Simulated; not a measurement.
# Two runs on Ru

System: Ru (Im-3m, 1 atom in the cell).
Method of run 1: DFT PBE, scalar-relativistic, plane waves, PAW, no spin polarisation.

The structure was built on a prototype by a generator; it need not be a known phase. Text and figures count atoms from 1; the logs count them from 0 in places.

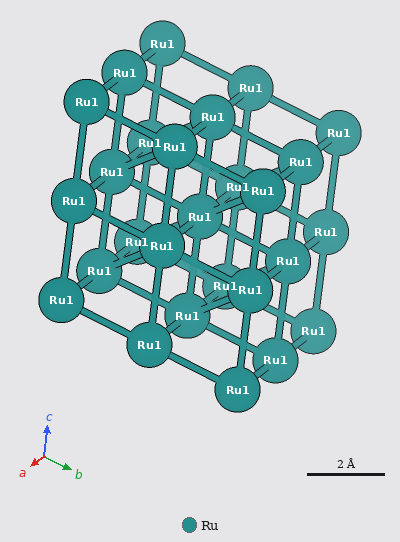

Fig. 1: The structure (ball-and-stick view of the cell of the calculation, repeated 2 × 2 × 2, seen slightly off an axis; atoms are numbered from 1 in the order of the input).

### Input, run 1
```yaml
crystal:
  lattice:
    - [-1.5000148147, 1.5000148147, 1.5000148147]
    - [1.5000148147, -1.5000148147, 1.5000148147]
    - [1.5000148147, 1.5000148147, -1.5000148147]
  atoms:
    - { symbol: Ru, position: [0.0, 0.0, 0.0] }
basis:
  ecutwfc: 600
  ecutrho_ratio: 5
kpoints:
  mp_grid: { grid: [10, 10, 10] }
hamiltonian:
  xc: pbe
scf:
  occupations: { method: gaussian, width: 0.05 }
output:
  forces: true
  stress: true
  eigenvalues: true
```

Hardware: 4 threads of an Arm (aarch64) CPU, shared host.

### Output, shortened to warnings, some set-up lines, iterations and results (run 1)
```
Basis set: ecut = 600 eV, 429 PW (Γ), exchange–correlation on 48×48×48 points (8 copies of the dense FFT grid, shifted against one another)
Symmetry: 48 space group operations
k-points: 47 of 1000
Initial density: superposition of atomic densities (neutral atoms: chi_scale 0, normalization atom), corrected by the library's trained network
[...]
SCF iter   1: F=—  HF=-5878.027726 eV  |F-HF|=—  |Δ(HF+E_count)|=         —  Δρ=7.71e-3  dr2=1.41e-3  ethr=1.77e-3  ⟨swp⟩=5.2  Hψ=3293  notcnv=0
SCF iter   2: F=—  HF=-5878.027346 eV  |F-HF|=—  |Δ(HF+E_count)|=   3.81e-4  Δρ=3.67e-3  dr2=3.18e-4  ethr=8.83e-6  ⟨swp⟩=2.1  Hψ=1228  notcnv=0
SCF iter   3: F=—  HF=-5878.027402 eV  |F-HF|=—  |Δ(HF+E_count)|=   5.60e-5  Δρ=2.74e-4  dr2=8.59e-6  ethr=1.99e-6  ⟨swp⟩=2.0  Hψ=740  notcnv=0
SCF iter   4: F=—  HF=-5878.027401 eV  |F-HF|=—  |Δ(HF+E_count)|=   5.59e-7  Δρ=7.52e-5  dr2=1.84e-7  ethr=5.37e-8  ⟨swp⟩=2.0  Hψ=923  notcnv=0
SCF iter   5: F=-5878.027402 eV  HF=-5878.027401 eV  |F-HF|=1.62e-8  |Δ(HF+E_count)|=   2.32e-7  Δρ=1.89e-5  dr2=8.65e-9  ethr=1.15e-9  ⟨swp⟩=2.4  Hψ=806  notcnv=0
SCF iter   6: F=-5878.027402 eV  HF=-5878.027402 eV  |F-HF|=9.82e-11  |Δ(HF+E_count)|=   1.73e-8  Δρ=1.24e-6  dr2=1.68e-10  ethr=5.41e-11  ⟨swp⟩=2.9  Hψ=1929  notcnv=0
SCF 1 converged in 6 iterations: F = -5878.027402 eV  dr2 = 1.68e-10
SCF converged after 6 iterations
Free energy (F): -5878.027402 eV
Harris-Foulkes:  -5878.027402 eV  (|F-HF|=9.82e-11)
Internal energy: -5878.024702 eV  (E = F + TS)
E sigma→0 (E₀):  -5878.026052 eV
Entropy (-TS):   -0.002700 eV (-2.700 meV/atom)
Fermi energy:    23.828611 eV
--- Per-component energies (eV) ---
  E_band       = -48.729897
  E_kinetic    = 515.765593
  E_local      = -1253.386059  (includes V_loc(G=0)·N_el)
  E_nonlocal   = 344.138172
  E_hartree    = 403.265410
  E_xc         = -190.788118
  E_vxc        = -239.550811  (∫ρ·V_xc dr)
  E_paw        = -3461.151839  (= ΣΔE_a)
  E_vpaw       = -222.228165  (= ΣTr[D̂ρ^β])
  E_aug_tail   = 0.000041  (compensation charges beyond the density's cutoff)
  E_ewald      = -2235.867901
  E_smearing   = -0.002700  (= −TS)
  E_closure    = 0.000000  (closes the sum)
  Σ components = -5878.027402   (vs F -5878.027402, Δ=0.00e0)
--- Forces (eV/Å), atoms counted from 1 ---
  atom   1  Ru    -0.00000000     0.00000000     0.00000000
  max |Σ_I F_I| component: 6.98e-32 eV/Å
--- Stress (GPa, compression-positive) ---
       16.651508      -0.000000      -0.000000
       -0.000000      16.651508      -0.000000
       -0.000000      -0.000000      16.651508
  P = ⅓ Tr σ = 16.6515 GPa (166.515 kbar)
```

The input of run 2 differs as follows (lines with − go, lines with + come):
```diff
-    - [-1.5000148147, 1.5000148147, 1.5000148147]
-    - [1.5000148147, -1.5000148147, 1.5000148147]
-    - [1.5000148147, 1.5000148147, -1.5000148147]
+    - [-1.5266493214, 1.5266493214, 1.5266493214]
+    - [1.5266493214, -1.5266493214, 1.5266493214]
+    - [1.5266493214, 1.5266493214, -1.5266493214]
```

Predict how the results change.

With the same functional and potentials, run 2 lies 35.8 meV per atom lower. The pressure goes from 16.65 to −0.14 GPa. The volume per atom goes from 13.50 to 14.23 Å³. The cell is scaled evenly with the atoms at fixed fractional positions, so −ΔP/Δ ln V estimates the bulk modulus midway between the two volumes: about 320 GPa. The number of SCF iterations is the same. The plane waves at Γ go from 429 to 459.

### Output, shortened to warnings, some set-up lines, iterations and results (run 2)
```
Basis set: ecut = 600 eV, 459 PW (Γ), exchange–correlation on 48×48×48 points (8 copies of the dense FFT grid, shifted against one another)
Symmetry: 48 space group operations
k-points: 47 of 1000
Initial density: superposition of atomic densities (neutral atoms: chi_scale 0, normalization atom), corrected by the library's trained network
[...]
SCF iter   1: F=—  HF=-5878.063513 eV  |F-HF|=—  |Δ(HF+E_count)|=         —  Δρ=8.47e-3  dr2=1.82e-3  ethr=1.77e-3  ⟨swp⟩=5.2  Hψ=3290  notcnv=0
SCF iter   2: F=—  HF=-5878.063114 eV  |F-HF|=—  |Δ(HF+E_count)|=   3.98e-4  Δρ=4.06e-3  dr2=4.22e-4  ethr=1.14e-5  ⟨swp⟩=2.2  Hψ=1208  notcnv=0
SCF iter   3: F=—  HF=-5878.063220 eV  |F-HF|=—  |Δ(HF+E_count)|=   1.06e-4  Δρ=5.89e-4  dr2=4.62e-5  ethr=2.64e-6  ⟨swp⟩=2.2  Hψ=936  notcnv=0
SCF iter   4: F=—  HF=-5878.063206 eV  |F-HF|=—  |Δ(HF+E_count)|=   1.41e-5  Δρ=1.60e-4  dr2=2.47e-6  ethr=2.89e-7  ⟨swp⟩=2.5  Hψ=780  notcnv=0
SCF iter   5: F=—  HF=-5878.063206 eV  |F-HF|=—  |Δ(HF+E_count)|=   2.96e-7  Δρ=3.68e-5  dr2=1.34e-7  ethr=1.54e-8  ⟨swp⟩=2.5  Hψ=872  notcnv=0
SCF iter   6: F=-5878.063206 eV  HF=-5878.063206 eV  |F-HF|=8.91e-9  |Δ(HF+E_count)|=   2.49e-9  Δρ=1.03e-5  dr2=1.43e-8  ethr=6.25e-10  ⟨swp⟩=4.4  Hψ=2012  notcnv=0
SCF 1 converged in 6 iterations: F = -5878.063206 eV  dr2 = 1.43e-8
SCF converged after 6 iterations
Free energy (F): -5878.063206 eV
Harris-Foulkes:  -5878.063206 eV  (|F-HF|=8.91e-9)
Internal energy: -5878.060402 eV  (E = F + TS)
E sigma→0 (E₀):  -5878.061804 eV
Entropy (-TS):   -0.002804 eV (-2.804 meV/atom)
Fermi energy:    22.327974 eV
--- Per-component energies (eV) ---
  E_band       = -70.230535
  E_kinetic    = 513.579046
  E_local      = -1308.184719  (includes V_loc(G=0)·N_el)
  E_nonlocal   = 343.922147
  E_hartree    = 420.463821
  E_xc         = -189.982658
  E_vxc        = -238.453529  (∫ρ·V_xc dr)
  E_paw        = -3460.997982  (= ΣΔE_a)
  E_vpaw       = -222.026024  (= ΣTr[D̂ρ^β])
  E_aug_tail   = 0.000040  (compensation charges beyond the density's cutoff)
  E_ewald      = -2196.860096
  E_smearing   = -0.002804  (= −TS)
  E_closure    = 0.000000  (closes the sum)
  Σ components = -5878.063206   (vs F -5878.063206, Δ=0.00e0)
--- Forces (eV/Å), atoms counted from 1 ---
  atom   1  Ru    -0.00000000     0.00000000    -0.00000000
  max |Σ_I F_I| component: 6.16e-32 eV/Å
--- Stress (GPa, compression-positive) ---
       -0.138916       0.000000       0.000000
        0.000000      -0.138916       0.000000
       -0.000000      -0.000000      -0.138916
  P = ⅓ Tr σ = -0.1389 GPa (-1.389 kbar)
```

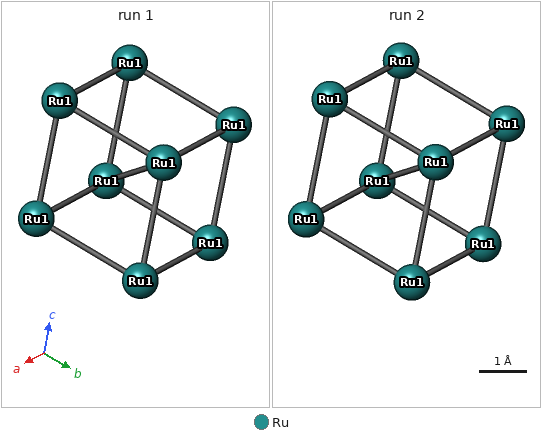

Fig. 2: The two input geometries at one scale (ball-and-stick view of the cell of the calculation, seen at an oblique angle). No atom moves by more than 0.005 Å relative to the cell. Cell: a = b = c 2.598 → 2.644 Å (+1.8 %). Volume +5.4 %. Among the contacts that change: Ru1–Ru1 2.598 → 2.644 Å.

### The two runs side by side

| quantity | run 1 | run 2 |
| --- | --- | --- |
| outcome | converged | converged |
| free energy per atom (eV) | −5878.0274 | −5878.0632 |
| energy per atom, smearing taken to zero (eV) | −5878.0261 | −5878.0618 |
| gap on the mesh (eV) | 0.00 | 0.00 |
| pressure (GPa) | 16.65 | −0.14 |
| volume per atom (Å³) | 13.50 | 14.23 |
| largest force (eV/Å) | 0.000 | 0.000 |
| SCF iterations | 6 | 6 |
| irreducible k-points | 47 | 47 |
| plane waves at Γ | 429 | 459 |

For run 1: The cell is under a pressure of 16.7 GPa at this level, so it is not at its equilibrium volume.

Cost: of two timed runs behind this (PBE single point), the shorter took 0.37 s of wall time and the longer 0.38 s, on 4 threads (processor not recorded). The program was a development build.
